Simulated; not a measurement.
# STM images of two layers of 2H-WS₂

Constant-current images of two layers of 2H-WS₂, simulated with PBE-D3(BJ), 24 × 24 k-points in the plane, at a sample bias of −3 V and +3 V. Heights count from the topmost atom.

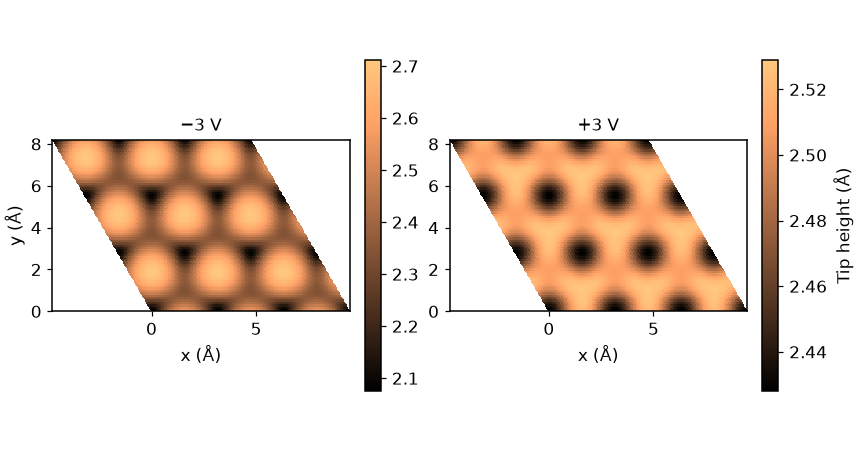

At −3 V, where electrons tunnel out of filled states of the sample, the tip stands highest over an S atom of the outermost layer, and its height varies by 0.64 Å. At +3 V, where electrons tunnel into empty states of the sample, the tip stands highest between the atoms, and its height varies by 0.10 Å. The images rest on the density of states at the tip's centre (Tersoff–Hamann), without a real tip's shape or forces.

Measured cost: 18 s on 4 threads of Arm Neoverse V2, shared host (SCF and DOS, PBE-D3(BJ), WS2, 6 atoms, k-mesh 24×24×1, cutoff 420 eV).
